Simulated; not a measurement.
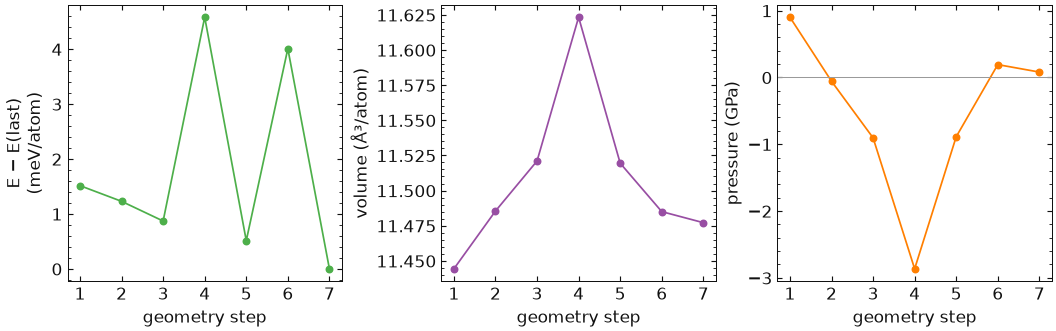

Simulated data, not a measurement (program: the program).

History of a geometry optimisation. Atoms and cell relax. A closing SCF on a freshly chosen basis isn't drawn.

```
crystal:
  lattice:
    - [1.3333748706, 0.7698243405, 1.8582090889]
    - [-1.3333748706, 0.7698243405, 1.8582090889]
    - [0.0, -1.539648681, 1.8582090889]
  atoms:
    - { symbol: Cr, position: [0.5, 0.5, 0.5] }
basis:
  ecutwfc: 420
kpoints:
  mp_grid: { grid: [9, 9, 9] }
hamiltonian:
  xc: pbesol
scf:
  occupations: { method: gaussian, width: 0.1 }
  lower_state_search: "off"
output:
  forces: true
  stress: true
  eigenvalues: true
relax:
  adjacent_minimum: "off"
  f_tol: 0.04
  max_steps: 70
  cell: { stress_tol: 0.4 }
```

### How did it end, and what did it gain?

The optimisation met its thresholds at geometry 7, counting the start as the first. The energy fell by about 1.5 meV/atom from the first step to the last. Steps 4 and 6 went uphill and were rejected by the line search. All forces vanish by symmetry, so only the cell moves.

### Was the starting cell too large or too small?

The volume grows from 11.44 to 11.48 Å³ per atom (+0.3 %), overshooting to 11.62 at step 4, as the pressure goes from 0.9 GPa to about 0 GPa.

### By which step was nine tenths of the energy gained?

By step 7 of 7.

Timing: the PBEsol cell relaxation behind this took 11 s (wall time) on one thread (processor not recorded). The program was a development build.
